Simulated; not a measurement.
# C2FeO, CFeO, CO: harmonic vibrations and relaxing the atoms, part 2 of 2

The task, for C2FeO, CFeO, CO: 7 runs in a chain (harmonic vibrations and relaxing the atoms).

DFT unrestricted PBE, Gaussian basis def2-SVP, and further levels as typed in the inputs.

## (5) Relaxing the atoms: CO, PBE, Gaussian basis def2-SVP, charge +0

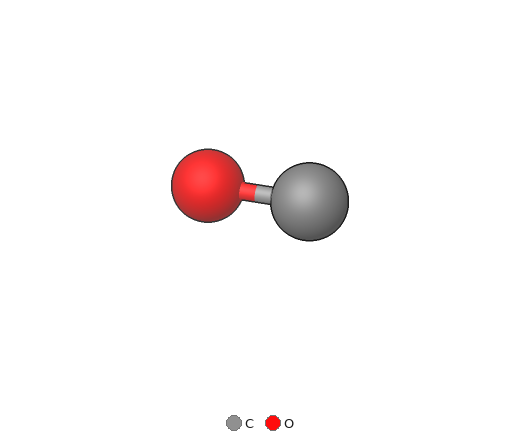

The structure of this step (carbon grey, oxygen red).

input.yaml

```yaml
relax:
  f_tol: 0.001
  max_steps: 200
crystal:
  periodic: [false, false, false]
  atoms:
    - { symbol: C, position_ang: [0.0, 0.0, 0.0] }
    - { symbol: O, position_ang: [0.0, 0.0, 1.128] }
basis:
  gaussian: { orbitals: def2-SVP }
hamiltonian:
  xc: pbe
scf:
  lower_state_search: light
```

On the command line:

```console
$ dft run input.yaml --threads 16 --pin off --max-ram 61440MiB --backend cpu --events-out ev --progress --plain --runs-dir out
```

Standard output, shortened:

```text
Warning: RAYON_NUM_THREADS=16 ignored (pool sized by the plan → 16); use --threads N
[...]
Functional definition: PBE
[...]
301 factors; their error is unknown
[...]
mean field -3077.58110890 eV, -113.0990196927 hartree, gradient 3.9e-5 eV, S^2 0.000000; 0 other end points of the search recorded, 0 dependent functions left out
[...]
reference -3077.58112164 eV, -113.0990201610 hartree; 7, 7 occupied and 21, 21 virtual orbitals, 301 factors
relax step   1: F+E_penalty+E_count = -3077.58110890 eV  Δ(F+E_penalty+E_count) = +0.000e0 eV  max|allowed force component| = 1.679e0 eV/Å  Δτ_max = 0.0000 Å  (21 SCF iters, accepted)
[...]
relax step   2: F+E_penalty+E_count = -3077.59235367 eV  Δ(F+E_penalty+E_count) = -1.124e-2 eV  max|allowed force component| = 4.963e-3 eV/Å  Δτ_max = 0.0068 Å  (25 SCF iters, accepted)
[...]
relax step   3: F+E_penalty+E_count = -3077.59235378 eV  Δ(F+E_penalty+E_count) = -1.046e-7 eV  max|allowed force component| = 1.584e-4 eV/Å  Δτ_max = 0.0000 Å  (16 SCF iters, accepted)
301 factors; their error is unknown
[...]
mean field -3077.59235378 eV, -113.0994329342 hartree, gradient 6.1e-6 eV, S^2 0.000000; 1 other end points of the search recorded, 0 dependent functions left out
[...]
reference -3077.59236652 eV, -113.0994334025 hartree; 7, 7 occupied and 21, 21 virtual orbitals, 301 factors
Total energy: -3077.59236652 eV, -113.0994334025 hartree
Atom 0 at    -0.000000    -0.000000    -0.006805 Å, force    -0.000000     0.000000     0.000158 eV/Å
Atom 1 at     0.000000     0.000000     1.134805 Å, force     0.000000    -0.000000    -0.000158 eV/Å
Dipole moment:     0.000000     0.000000     0.067451 e Å
```

Wall time 0.6 s (16 threads of Intel Xeon at 2.70GHz, shared host); peak memory 0.095 GiB.

Relaxation path:

```csv
step,E - E(step 1) (eV),largest force component (eV/Å)
1,0.0000,1.6794
2,-0.0112,0.0050
3,-0.0112,0.0002
```

Step 1 is the start.

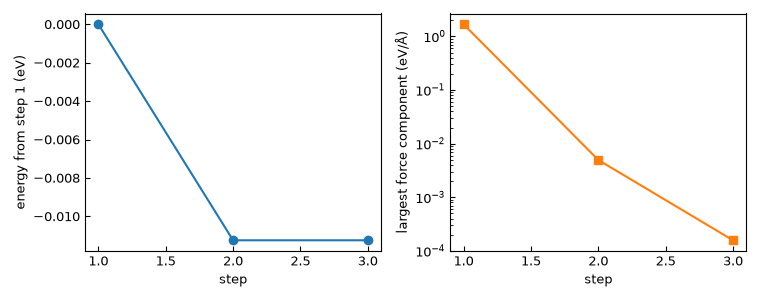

Energy and largest force along the relaxation.

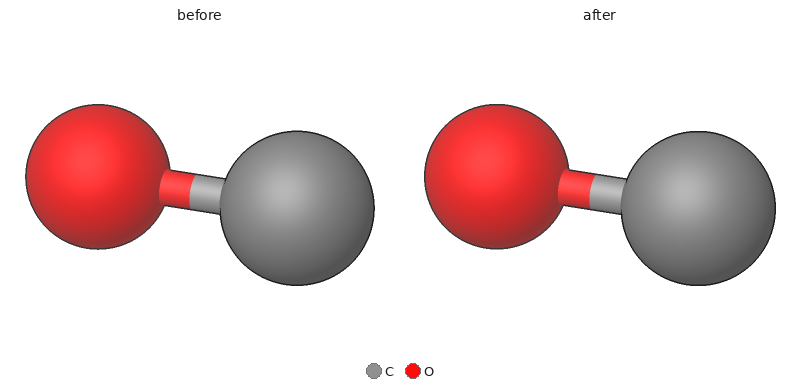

The structure before (left) and after (right) the relaxation, drawn at the same scale. The change is too small to see at this scale.

Before: Bond lengths: C1–O2 1.128 Å.

After: Bond lengths: C1–O2 1.142 Å.

## (6) Harmonic vibrations

It takes the final geometry of step 5.

input.yaml

```yaml
crystal:
  periodic: [false, false, false]
  atoms:
    - { symbol: C, position_ang: [0.0, 0.0, -0.00680505] }
    - { symbol: O, position_ang: [0.0, 0.0, 1.13480505] }
basis:
  gaussian: { orbitals: def2-SVP }
hamiltonian:
  xc: pbe
scf:
  lower_state_search: "off"
phonons: {}
```

On the command line:

```console
$ dft run input.yaml --threads 16 --pin off --max-ram 61440MiB --backend cpu --events-out ev --progress --plain --runs-dir out
```

Standard output, shortened:

```text
Warning: RAYON_NUM_THREADS=16 ignored (pool sized by the plan → 16); use --threads N
[...]
Functional definition: PBE
[...]
301 factors; their error is unknown
[...]
mean field -3077.59235378 eV, -113.0994329342 hartree, gradient 6.7e-7 eV, S^2 0.000000; 0 other end points of the search recorded, 0 dependent functions left out
[...]
reference -3077.59236652 eV, -113.0994334025 hartree; 7, 7 occupied and 21, 21 virtual orbitals, 301 factors
[...]
301 factors; their error is unknown
[...]
mean field -3077.59235377 eV, -113.0994329342 hartree, gradient 1.7e-6 eV, S^2 0.000000; 0 other end points of the search recorded, 0 dependent functions left out
[...]
reference -3077.59236652 eV, -113.0994334025 hartree; 7, 7 occupied and 21, 21 virtual orbitals, 301 factors
[...]
301 factors; their error is unknown
[...]
301 factors; their error is unknown
[...]
mean field -3077.59198813 eV, -113.0994194969 hartree, gradient 1.6e-6 eV, S^2 0.000000; 0 other end points of the search recorded, 0 dependent functions left out
[...]
reference -3077.59200087 eV, -113.0994199652 hartree; 7, 7 occupied and 21, 21 virtual orbitals, 301 factors
[...]
301 factors; their error is unknown
mean field -3077.59198457 eV, -113.0994193662 hartree, gradient 1.7e-6 eV, S^2 0.000000; 0 other end points of the search recorded, 0 dependent functions left out
[...]
reference -3077.59199731 eV, -113.0994198345 hartree; 7, 7 occupied and 21, 21 virtual orbitals, 301 factors
Total energy: -3077.59236652 eV, -113.0994334025 hartree
Atom 0 at     0.000000     0.000000    -0.006805 Å, force    -0.000000     0.000000     0.000158 eV/Å
Atom 1 at     0.000000     0.000000     1.134805 Å, force     0.000000    -0.000000    -0.000158 eV/Å
Dipole moment:     0.000000     0.000000     0.067451 e Å
Vibrations: 2158.81 cm⁻¹, zero-point energy 0.133829 eV
Checks for a lower state left out: stability, starts, cluster_reference, orbital_swaps, neighbouring_geometries, increment
```

It took 1.4 s on 16 threads of Intel Xeon at 2.70GHz, shared host; peak memory 0.091 GiB.

Harmonic frequencies from the force constants, with rigid motions projected out (i: imaginary):

```csv
mode,cm⁻¹
1,2160
```

## (7) Relaxing the atoms: unrestricted PBE, Gaussian basis def2-SVP, charge +1

input.yaml

```yaml
relax:
  f_tol: 0.001
  max_steps: 200
crystal:
  periodic: [false, false, false]
  atoms:
    - { symbol: C, position_ang: [0.0, 0.0, 0.0] }
    - { symbol: O, position_ang: [0.0, 0.0, 1.115] }
magnetization:
  spin_polarized: true
  initial_magnetization: 1
total_charge: 1
basis:
  gaussian: { orbitals: def2-SVP }
hamiltonian:
  xc: pbe
scf:
  lower_state_search: light
```

On the command line:

```console
$ dft run input.yaml --threads 16 --pin off --max-ram 61440MiB --backend cpu --events-out ev --progress --plain --runs-dir out
```

Standard output, shortened:

```text
Warning: RAYON_NUM_THREADS=16 ignored (pool sized by the plan → 16); use --threads N
[...]
Functional definition: PBE
[...]
301 factors; their error is unknown
[...]
mean field -3063.81989747 eV, -112.5933045004 hartree, gradient 1.3e-5 eV, S^2 0.763814; 0 other end points of the search recorded, 0 dependent functions left out
[...]
reference -3063.81991116 eV, -112.5933050034 hartree; 7, 6 occupied and 21, 22 virtual orbitals, 301 factors
relax step   1: F+E_penalty+E_count = -3063.81989747 eV  Δ(F+E_penalty+E_count) = +0.000e0 eV  max|allowed force component| = 1.498e0 eV/Å  Δτ_max = 0.0000 Å  (27 SCF iters, accepted)
[...]
relax step   3: F+E_penalty+E_count = -3063.82830709 eV  Δ(F+E_penalty+E_count) = -1.206e-5 eV  max|allowed force component| = 1.544e-3 eV/Å  Δτ_max = 0.0002 Å  (19 SCF iters, accepted)
[...]
relax step   4: F+E_penalty+E_count = -3063.82830709 eV  Δ(F+E_penalty+E_count) = -7.468e-9 eV  max|allowed force component| = 7.173e-4 eV/Å  Δτ_max = 0.0000 Å  (17 SCF iters, accepted)
301 factors; their error is unknown
mean field -3063.82830709 eV, -112.5936135483 hartree, gradient 2.3e-5 eV, S^2 0.764335; 1 other end points of the search recorded, 0 dependent functions left out
[...]
reference -3063.82832082 eV, -112.5936140528 hartree; 7, 6 occupied and 21, 22 virtual orbitals, 301 factors
Total energy: -3063.82832082 eV, -112.5936140528 hartree
Atom 0 at    -0.000000    -0.000000    -0.005690 Å, force     0.000000     0.000000    -0.000717 eV/Å
Atom 1 at     0.000000     0.000000     1.120690 Å, force    -0.000000    -0.000000     0.000717 eV/Å
Dipole moment:    -0.000000    -0.000000    -0.541423 e Å
```

It took 0.91 s on 16 threads of Intel Xeon at 2.70GHz, shared host; peak memory 0.1 GiB.

The steps of the relaxation:

```csv
step,E - E(step 1) (eV),largest force component (eV/Å)
1,0.0000,1.4977
2,-0.0084,0.0551
3,-0.0084,0.0015
4,-0.0084,0.0007
```

Step 1 is the start.

Before: Bond lengths: C1–O2 1.115 Å.

After: Bond lengths: C1–O2 1.126 Å.

## (8) Harmonic vibrations

It takes the final geometry of step 7.

input.yaml

```yaml
crystal:
  periodic: [false, false, false]
  atoms:
    - { symbol: C, position_ang: [0.0, 0.0, -0.00569047] }
    - { symbol: O, position_ang: [0.0, 0.0, 1.12069047] }
magnetization:
  spin_polarized: true
  initial_magnetization: 1
total_charge: 1
basis:
  gaussian: { orbitals: def2-SVP }
hamiltonian:
  xc: pbe
scf:
  lower_state_search: "off"
phonons: {}
```

On the command line:

```console
$ dft run input.yaml --threads 16 --pin off --max-ram 61440MiB --backend cpu --events-out ev --progress --plain --runs-dir out
```

Standard output, shortened:

```text
Warning: RAYON_NUM_THREADS=16 ignored (pool sized by the plan → 16); use --threads N
[...]
Functional definition: PBE
[...]
301 factors; their error is unknown
[...]
mean field -3063.82830709 eV, -112.5936135483 hartree, gradient 1.7e-7 eV, S^2 0.764335; 0 other end points of the search recorded, 0 dependent functions left out
[...]
reference -3063.82832082 eV, -112.5936140528 hartree; 7, 6 occupied and 21, 22 virtual orbitals, 301 factors
[...]
301 factors; their error is unknown
mean field -3063.82830709 eV, -112.5936135483 hartree, gradient 4.4e-7 eV, S^2 0.764335; 0 other end points of the search recorded, 0 dependent functions left out
[...]
reference -3063.82832083 eV, -112.5936140529 hartree; 7, 6 occupied and 21, 22 virtual orbitals, 301 factors
[...]
301 factors; their error is unknown
[...]
301 factors; their error is unknown
[...]
mean field -3063.82791701 eV, -112.5935992129 hartree, gradient 1.6e-6 eV, S^2 0.764452; 0 other end points of the search recorded, 0 dependent functions left out
[...]
reference -3063.82793075 eV, -112.5935997178 hartree; 7, 6 occupied and 21, 22 virtual orbitals, 301 factors
[...]
301 factors; their error is unknown
mean field -3063.82790862 eV, -112.5935989046 hartree, gradient 1.9e-6 eV, S^2 0.764219; 0 other end points of the search recorded, 0 dependent functions left out
[...]
reference -3063.82792234 eV, -112.5935994089 hartree; 7, 6 occupied and 21, 22 virtual orbitals, 301 factors
Total energy: -3063.82832082 eV, -112.5936140528 hartree
Atom 0 at     0.000000     0.000000    -0.005690 Å, force     0.000000     0.000000    -0.000716 eV/Å
Atom 1 at     0.000000     0.000000     1.120690 Å, force    -0.000000    -0.000000     0.000716 eV/Å
Dipole moment:    -0.000000     0.000000    -0.541423 e Å
Vibrations: 2236.31 cm⁻¹, zero-point energy 0.138634 eV
Checks for a lower state left out: stability, starts, cluster_reference, orbital_swaps, neighbouring_geometries, increment
```

Run time: 1.7 s. Hardware: 16 threads of Intel Xeon at 2.70GHz, shared host; peak memory 0.095 GiB.

Harmonic frequencies from the force constants, with rigid motions projected out (i: imaginary):

```csv
mode,cm⁻¹
1,2237
```

## (9) The runs side by side

The summary covers parts 1 to 2.

```
step  system                                      level  energy above the lowest (eV)  charge  2S+1 typed  ⟨S²⟩  dipole (D)  bond (Å)    time
   2   C2FeO  unrestricted PBE, Gaussian basis def2-SVP                           n/a       2           5  6.26         n/a       n/a   9.7 s
   3    CFeO  unrestricted PBE, Gaussian basis def2-SVP                         0.000       1           4  3.79         n/a       n/a    19 s
   4    CFeO  unrestricted PBE, Gaussian basis def2-SVP                         0.000       1           4  3.79         n/a       n/a   5.5 s
   5      CO               PBE, Gaussian basis def2-SVP                         0.000       0           1  0.00        0.32     1.142   0.6 s
   6      CO               PBE, Gaussian basis def2-SVP                         0.000       0           1  0.00        0.32     1.142   1.4 s
   7      CO  unrestricted PBE, Gaussian basis def2-SVP                         0.000       1           2  0.76         n/a     1.126  0.91 s
   8      CO  unrestricted PBE, Gaussian basis def2-SVP                         0.000       1           2  0.76         n/a     1.126   1.7 s
```

Energies compare only among runs of one formula, size, charge, level and basis; each such set counts from its lowest member.

| quantity | value |
| --- | --- |
| harmonic frequencies (step 2) | 177 to 2133 cm⁻¹ |
| zero-point energy (step 2) | 0.322 eV |
| harmonic frequencies (step 4) | 326 to 2149 cm⁻¹ |
| zero-point energy (step 4) | 0.205 eV |
| harmonic frequencies (step 6) | 2160 cm⁻¹ |
| zero-point energy (step 6) | 0.134 eV |
| harmonic frequencies (step 8) | 2237 cm⁻¹ |
| zero-point energy (step 8) | 0.139 eV |

**Reading.** In step 2 all modes are real: a minimum. In step 4 all modes are real: a minimum. In step 6 all modes are real: a minimum. In step 8 all modes are real: a minimum.
